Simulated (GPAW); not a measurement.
## Work function of 1T-SnI2 monolayer at several levels

How far do functional and basis move the work function of 1T-SnI2 monolayer? Where a layer proves gapped, the work function hangs on where the smearing puts the Fermi level, and the band edges take its place.

Main program and level: GPAW 26.7.0; GPAW, PAW setups; layer in a repeated cell with vacuum, relaxation of atoms and in-plane cell, in the first sound run; inputs show where later runs differ.

## Step 1: The starting structure

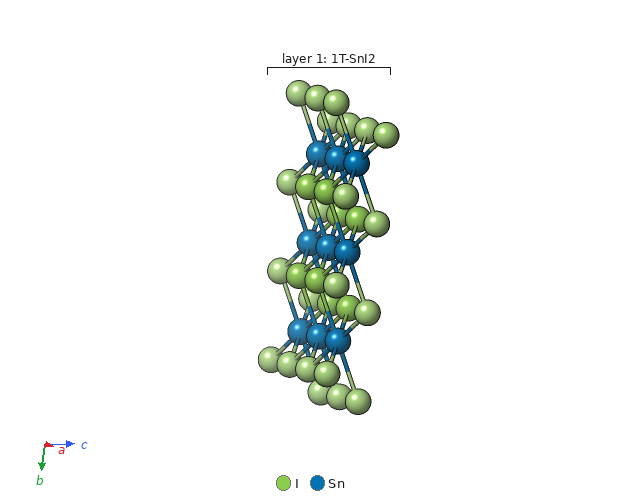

The cell as given, from the side, with the c axis across the page (iodine green, tin blue). 2×2×1 cells are drawn. Some periodic images of atoms are drawn too.

The cell holds 3 atoms: 2 I and 1 Sn. Its edges and angles: a = 4.590 Å, b = 4.590 Å, c = 19.789 Å, α = 90.0°, β = 90.0°, γ = 120.0°. Vacuum lies along c.

## Step 2: Relaxation

Forces are removed first; all later runs use this geometry.

Input file run.py:

```python
import json
import numpy as np
from ase import Atoms
from ase.filters import FrechetCellFilter
from ase.optimize import BFGS
from gpaw import GPAW, PW

slab = Atoms(
    ['I', 'Sn', 'I'],
    positions=[
        [2.29500, 1.32502, 9.00000],
        [0.00000, 0.00000, 9.89443],
        [-0.00000, 2.65004, 10.78885]],
    cell=[[4.59, 0.0, 0.0], [-2.295, 3.97506, 0.0], [0.0, 0.0, 19.7889]],
    pbc=[True, True, True])

slab.calc = GPAW(mode=PW(600), xc='PBE', kpts={'size': (9, 9, 1), 'gamma': True},
                 occupations={'name': 'fermi-dirac', 'width': 0.05}, nbands='200%',
                 convergence={'density': 1e-05}, maxiter=200,
                 symmetry={'tolerance': 1e-3}, txt='slab.txt')
result = {}
# The in-plane cell is free; stress needs a cell that repeats along all three vectors
path = []
opt = BFGS(FrechetCellFilter(slab, mask=[1, 1, 0, 0, 0, 1]), maxstep=0.2)
opt.attach(lambda: path.append((slab.get_potential_energy(), slab.positions.tolist(), slab.get_forces().tolist())))
result['relaxed'] = bool(opt.run(fmax=0.02, steps=45))
result['path'] = path
result['cell'] = slab.cell.tolist()
print('in-plane lattice', slab.cell.cellpar().round(4)[[0, 1, 5]])
energy = slab.get_potential_energy()
fermi = slab.calc.get_fermi_level()
v = slab.calc.get_electrostatic_potential().mean((0, 1)) - fermi
n = slab.calc.get_pseudo_density().mean((0, 1))
L = slab.cell[2, 2]
z = np.arange(len(v)) * L / len(v)
low, high = slab.positions[:, 2].min(), slab.positions[:, 2].max()
below, above = np.interp([low - 6.8, high + 6.8], z, v)
slopes = [np.interp(x, z, np.gradient(v, z)) for x in (low - 6.8, high + 6.8)]
eps = np.array([[slab.calc.get_eigenvalues(k, s) for k in range(len(slab.calc.get_ibz_k_points()))]
                for s in range(slab.calc.get_number_of_spins())]) - fermi
top, bottom = eps[eps < 0].max(), eps[eps > 0].min()
dipole = slab.get_dipole_moment()[2]
print(f'energy {energy:.4f} eV, Fermi level {fermi:.4f} eV, dipole {dipole:.5f} e A')
print(f'potential 6.8 A off the faces, from the Fermi level: lower {below:.4f} eV, upper {above:.4f} eV')
print(f'slope of the potential there: lower {slopes[0]:.5f}, upper {slopes[1]:.5f} eV/A')
print(f'nearest levels on the mesh: {top:.4f} and {bottom:.4f} eV')
print('magnetic moment', round(slab.get_magnetic_moment(), 3))
result.update(energy=energy, fermi=fermi, dipole=dipole, below=below, above=above, slopes=slopes, edges=[top, bottom],
              z=z.tolist(), v=v.tolist(), n=n.tolist(), positions=slab.positions.tolist(),
              forces=slab.get_forces(apply_constraint=False).tolist(), moments=slab.get_magnetic_moments().tolist())
json.dump(result, open('result.json', 'w'))
```

Launch:

```sh
$ OMP_NUM_THREADS=1 OPENBLAS_NUM_THREADS=1 python run.py
```

Log:

```text
Step          Energy          fmax
BFGS:    0       -4.893326        6.418583
BFGS:    1       -6.311527        4.300552
BFGS:    2       -7.860285        1.213906
BFGS:    3       -8.098187        0.682780
BFGS:    4       -8.144793        0.452801
BFGS:    5       -8.157149        0.374490
BFGS:    6       -8.180907        0.530078
BFGS:    7       -8.233450        0.743915
BFGS:    8       -8.324516        0.922839
BFGS:    9       -8.426203        0.884959
BFGS:   10       -8.558910        0.560247
BFGS:   11       -8.636037        0.016970
in-plane lattice [  4.5624   4.5624 120.    ]
energy -8.6360 eV, Fermi level -1.9444 eV, dipole -0.00047 e A
potential 6.8 A off the faces, from the Fermi level: lower 4.9041 eV, upper 4.9049 eV
slope of the potential there: lower -0.00033, upper -0.00030 eV/A
nearest levels on the mesh: -1.0865 and 0.9683 eV
magnetic moment 0.0
```

It took 9.6 min on 1 thread of INTEL XEON PLATINUM 8581C at 2.10GHz (Emerald Rapids), shared host; peak memory 0.66 GiB.

Numbers from this step:

```yaml
dipole_along_the_normal: -4.67e-4 e·Å
levels_nearest_the_fermi_level_on_the_mesh: -1.086, 0.9683 eV from the Fermi level
```

Electrostatic potential energy of an electron (without an applied field's), less the Fermi level, planar mean against z:

```
z (Å)  electrostatic potential energy of an electron (without an applied field's), less the Fermi level, planar mean (eV)
    0                                                                                                                4.90
    1                                                                                                                4.90
    2                                                                                                                4.90
    3                                                                                                                4.90
    4                                                                                                                4.90
    5                                                                                                                4.90
    6                                                                                                                4.80
    7                                                                                                                2.85
    8                                                                                                               -11.3
    9                                                                                                               -1.38
   10                                                                                                               -9.26
   11                                                                                                               -2.05
   12                                                                                                               -8.70
   13                                                                                                                3.80
   14                                                                                                                4.85
   15                                                                                                                4.90
   16                                                                                                                4.91
   17                                                                                                                4.91
   18                                                                                                                4.91
   19                                                                                                                4.90
```

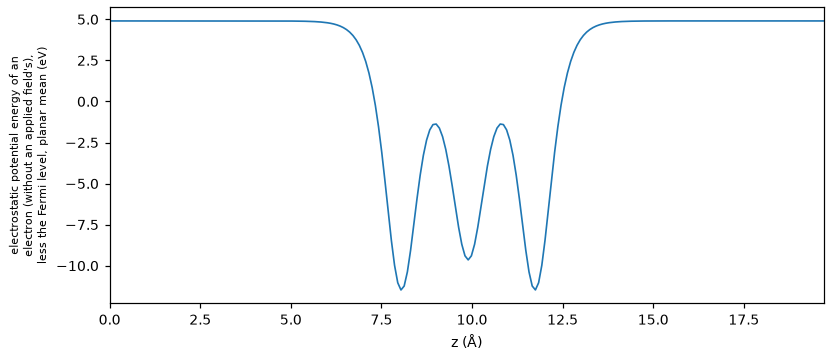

Electrostatic potential energy of an electron (without an applied field's), less the Fermi level, planar mean against z.

The pseudo valence density, planar mean oscillates, so the rows of the table below give means over windows of 1 Å about each position, cut where the curve ends. Its maxima inside the range that stand out by 2 % of the span (Å: e/Å³): 7.6: 0.214, 8.7: 0.241, 9.9: 0.802, 11.1: 0.241, 12.2: 0.214. Its minima: 8.0: 0.115, 9.0: 0.204, 10.8: 0.204, 11.8: 0.115.

Pseudo valence density, planar mean against z; means over each step:

```
z (Å)  pseudo valence density, planar mean (e/Å³)
    4                                      2.1e-5
    5                                      3.9e-4
    6                                     0.00762
    7                                       0.102
    8                                       0.170
    9                                       0.249
   10                                       0.566
   11                                       0.224
   12                                       0.165
   13                                      0.0659
   14                                     0.00413
   15                                      2.1e-4
   16                                      1.1e-5
```

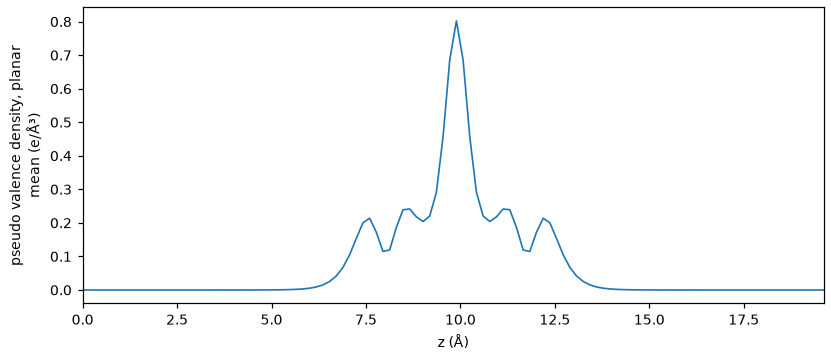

Pseudo valence density, planar mean against z.

The relaxation lowered the energy of the cell by 3.74 eV (energies extrapolated to zero smearing; the optimiser's log prints free energies). The largest force left on a free atom is 0.0087 eV/Å.

## Step 3: The slab's potential

With the geometry fixed, the planar mean of the potential gives the vacuum level on each side.

This step: GPAW, PAW setups; slab in vacuum (GPAW 26.7.0).

The cell differs from the one that the last finished run ended in (c 19.789 → 21.709 Å).

Edit run.py of step 2 so:

```diff
@@ -3,4 +3,2 @@
 from ase import Atoms
-from ase.filters import FrechetCellFilter
-from ase.optimize import BFGS
 from gpaw import GPAW, PW
@@ -10,21 +8,14 @@
     positions=[
-        [2.29500, 1.32502, 9.00000],
-        [0.00000, 0.00000, 9.89443],
-        [-0.00000, 2.65004, 10.78885]],
-    cell=[[4.59, 0.0, 0.0], [-2.295, 3.97506, 0.0], [0.0, 0.0, 19.7889]],
-    pbc=[True, True, True])
+        [2.28119, 1.31705, 9.00000],
+        [0.00000, 0.00000, 10.85445],
+        [-0.00000, 2.63409, 12.70888]],
+    cell=[[4.56238, 0.0, 0.0], [-2.28119, 3.95114, 0.0], [0.0, 0.0, 21.7089]],
+    pbc=[True, True, False])
 
-slab.calc = GPAW(mode=PW(600), xc='PBE', kpts={'size': (9, 9, 1), 'gamma': True},
+slab.calc = GPAW(mode=PW(400), xc='PBE', kpts={'size': (9, 9, 1), 'gamma': True},
                  occupations={'name': 'fermi-dirac', 'width': 0.05}, nbands='200%',
                  convergence={'density': 1e-05}, maxiter=200,
+                 poissonsolver={'dipolelayer': 'xy'},
                  symmetry={'tolerance': 1e-3}, txt='slab.txt')
 result = {}
-# The in-plane cell is free; stress needs a cell that repeats along all three vectors
-path = []
-opt = BFGS(FrechetCellFilter(slab, mask=[1, 1, 0, 0, 0, 1]), maxstep=0.2)
-opt.attach(lambda: path.append((slab.get_potential_energy(), slab.positions.tolist(), slab.get_forces().tolist())))
-result['relaxed'] = bool(opt.run(fmax=0.02, steps=45))
-result['path'] = path
-result['cell'] = slab.cell.tolist()
-print('in-plane lattice', slab.cell.cellpar().round(4)[[0, 1, 5]])
 energy = slab.get_potential_energy()
```

Log:

```text
energy -8.5149 eV, Fermi level -2.1830 eV, dipole -0.00002 e A
potential 6.8 A off the faces, from the Fermi level: lower 4.8807 eV, upper 4.8826 eV
slope of the potential there: lower -0.00004, upper 0.00004 eV/A
nearest levels on the mesh: -1.1113 and 0.9455 eV
magnetic moment 0.0
```

Wall time 25 s (1 thread); peak memory 0.27 GiB.

Numbers from this step:

```yaml
dipole_along_the_normal: -1.97e-5 e·Å
levels_nearest_the_fermi_level_on_the_mesh: -1.111, 0.9455 eV from the Fermi level
upper_work_function: 4.883 eV
lower_work_function: 4.881 eV
upper_ionisation_energy: 5.994 eV
```

Table of electrostatic potential energy of an electron (without an applied field's), less the Fermi level, planar mean by z:

```
z (Å)  electrostatic potential energy of an electron (without an applied field's), less the Fermi level, planar mean (eV)
    0                                                                                                                4.88
    2                                                                                                                4.88
    4                                                                                                                4.88
    6                                                                                                                4.87
    8                                                                                                                2.57
   10                                                                                                               -1.48
   12                                                                                                               -2.36
   14                                                                                                                3.89
   16                                                                                                                4.88
   18                                                                                                                4.88
   20                                                                                                                4.88
```

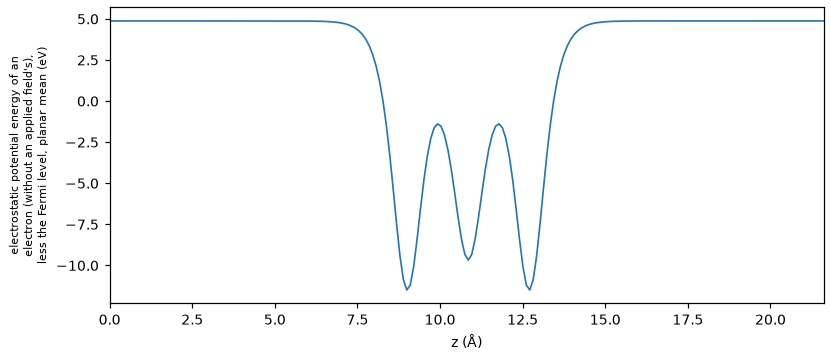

Electrostatic potential energy of an electron (without an applied field's), less the Fermi level, planar mean, plotted against z.

The pseudo valence density, planar mean oscillates, so the rows of the table below give means over windows of 2 Å about each position, cut where the curve ends. Its maxima inside the range that stand out by 2 % of the span (Å: e/Å³): 8.5: 0.214, 9.5: 0.246, 11.0: 0.759, 12.2: 0.246, 13.2: 0.214. Its minima: 8.9: 0.120, 9.9: 0.206, 11.8: 0.206, 12.8: 0.120.

Table of pseudo valence density, planar mean by z; means over each step:

```
z (Å)  pseudo valence density, planar mean (e/Å³)
    4                                      2.9e-6
    6                                     0.00103
    8                                      0.0990
   10                                       0.341
   12                                       0.256
   14                                      0.0790
   16                                      4.5e-4
   18                                      1.2e-6
```

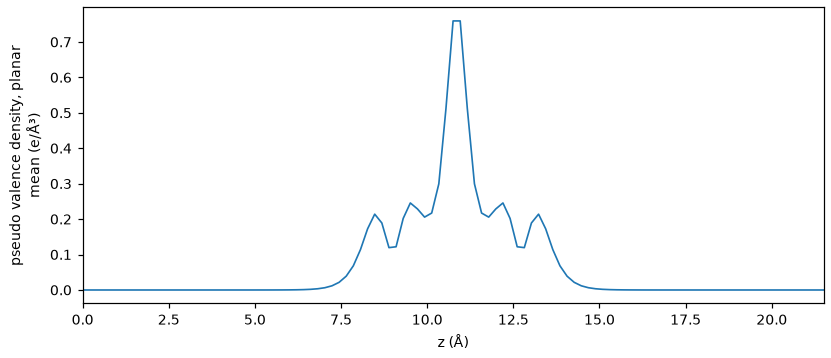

Pseudo valence density, planar mean, plotted against z.

The layer is gapped, so the Fermi level lies somewhere inside the gap, set by smearing and numerics, and these work functions are no property of the material; the band edges below the vacuum level are. The potential is flat to 3.7e-5 eV/Å where it is read, so the vacuum is wide enough.

## Step 4: Self-consistent run: xc = "vdW-DF2"

The same geometry under vdW-DF2, to see how far the functional moves the levels against the vacuum (the van der Waals functionals take revPBE setups).

Edit run.py of step 3 so:

```diff
@@ -14,3 +14,3 @@
 
-slab.calc = GPAW(mode=PW(400), xc='PBE', kpts={'size': (9, 9, 1), 'gamma': True},
+slab.calc = GPAW(mode=PW(400), xc='vdW-DF2', kpts={'size': (9, 9, 1), 'gamma': True},
                  occupations={'name': 'fermi-dirac', 'width': 0.05}, nbands='200%',
```

Log:

```text
energy -318.0581 eV, Fermi level -2.4224 eV, dipole -0.00002 e A
potential 6.8 A off the faces, from the Fermi level: lower 5.2205 eV, upper 5.2225 eV
slope of the potential there: lower -0.00004, upper 0.00004 eV/A
nearest levels on the mesh: -1.1346 and 0.9443 eV
magnetic moment 0.0
```

Run time: 39 s. Hardware: 1 thread; peak memory 0.57 GiB.

Numbers from this step:

```
dipole along the normal                    : -2.03e-5 e·Å
levels nearest the Fermi level on the mesh : -1.135, 0.9443 eV from the Fermi level
upper work function                        : 5.222 eV
lower work function                        : 5.221 eV
upper ionisation energy                    : 6.357 eV
```

The electrostatic potential energy of an electron (without an applied field's), less the Fermi level, planar mean by z:

```
z (Å)  electrostatic potential energy of an electron (without an applied field's), less the Fermi level, planar mean (eV)
    0                                                                                                                5.22
    2                                                                                                                5.22
    4                                                                                                                5.22
    6                                                                                                                5.21
    8                                                                                                                2.76
   10                                                                                                               -1.58
   12                                                                                                               -2.43
   14                                                                                                                4.13
   16                                                                                                                5.22
   18                                                                                                                5.22
   20                                                                                                                5.22
```

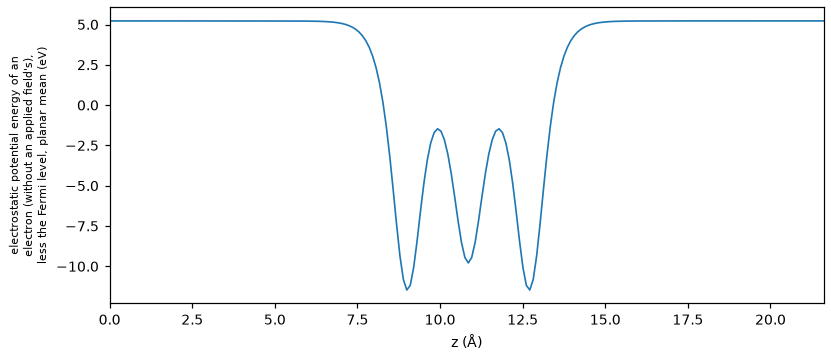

Electrostatic potential energy of an electron (without an applied field's), less the Fermi level, planar mean against z.

The pseudo valence density, planar mean oscillates, so the rows of the table below give means over windows of 2 Å about each position, cut where the curve ends. Its maxima inside the range that stand out by 2 % of the span (Å: e/Å³): 8.5: 0.214, 9.5: 0.245, 11.0: 0.759, 12.2: 0.245, 13.2: 0.214. Its minima: 8.9: 0.119, 9.9: 0.205, 11.8: 0.205, 12.8: 0.119.

Table of pseudo valence density, planar mean by z; means over each step:

```
z (Å)  pseudo valence density, planar mean (e/Å³)
    4                                      4.8e-6
    6                                     0.00119
    8                                      0.0993
   10                                       0.340
   12                                       0.256
   14                                      0.0794
   16                                      5.3e-4
   18                                      2.4e-6
```

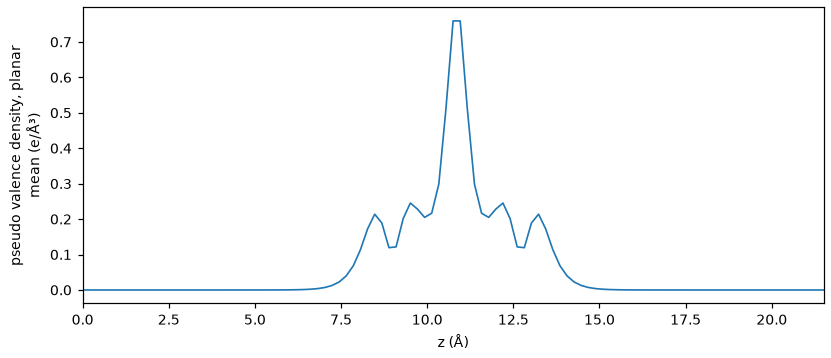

Pseudo valence density, planar mean against z.

Force by atom:

```
atom  x (eV/Å)  y (eV/Å)  z (eV/Å)   size
  I1     0.000     0.000    -0.489  0.489
 Sn2     0.000     0.000     0.000  0.000
  I3     0.000     0.000     0.489  0.489
```

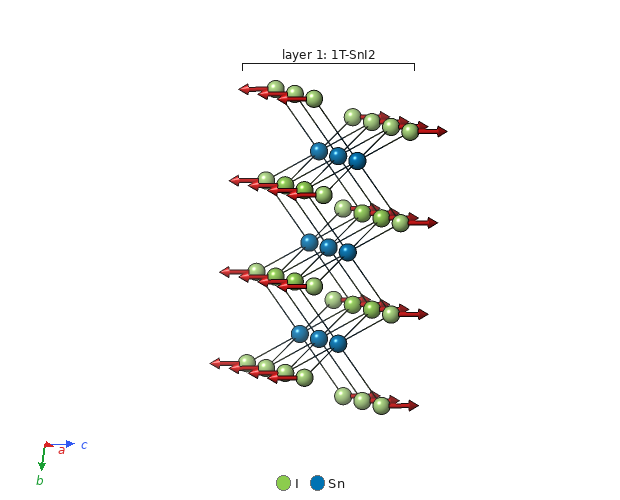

Force as arrows, the longest 0.489 eV/Å. 2×2×1 cells are drawn. Some periodic images of atoms are drawn too.

The highest filled level lies 1.13 eV under the Fermi level, so the ionisation energy from the upper face is 5.222 + 1.13 = 6.357 eV, against 5.994 eV in the base run.

## Step 5: OptPBE vdW: xc = "optPBE-vdW"

The same geometry under optPBE-vdW, to see how far the functional moves the levels against the vacuum (the van der Waals functionals take revPBE setups).

Edit run.py of step 4 so:

```diff
@@ -14,3 +14,3 @@
 
-slab.calc = GPAW(mode=PW(400), xc='vdW-DF2', kpts={'size': (9, 9, 1), 'gamma': True},
+slab.calc = GPAW(mode=PW(400), xc='optPBE-vdW', kpts={'size': (9, 9, 1), 'gamma': True},
                  occupations={'name': 'fermi-dirac', 'width': 0.05}, nbands='200%',
```

Log:

```text
energy -53.8230 eV, Fermi level -2.3151 eV, dipole -0.00002 e A
potential 6.8 A off the faces, from the Fermi level: lower 5.0630 eV, upper 5.0650 eV
slope of the potential there: lower -0.00004, upper 0.00004 eV/A
nearest levels on the mesh: -1.1401 and 0.9793 eV
magnetic moment 0.0
```

Wall time 39 s (1 thread); peak memory 0.57 GiB.

This step gave:

* dipole along the normal: -2.02e-5 e·Å
* levels nearest the Fermi level on the mesh: -1.140, 0.9793 eV from the Fermi level
* upper work function: 5.065 eV
* lower work function: 5.063 eV
* upper ionisation energy: 6.205 eV

The highest filled level lies 1.14 eV under the Fermi level, so the ionisation energy from the upper face is 5.065 + 1.14 = 6.205 eV, against 5.994 eV in the base run.

(Continued in part 2 of 2.)

[Logs are printed without paths, hosts, clocks, repeated set-up lines and the standing remarks that a program may print on its own settings, such as how far it seeks lower states.]

[Hosts, paths, dates, database ids (printed as entryN), source tags and the programs' standing remarks are cut or masked in the printed files.]
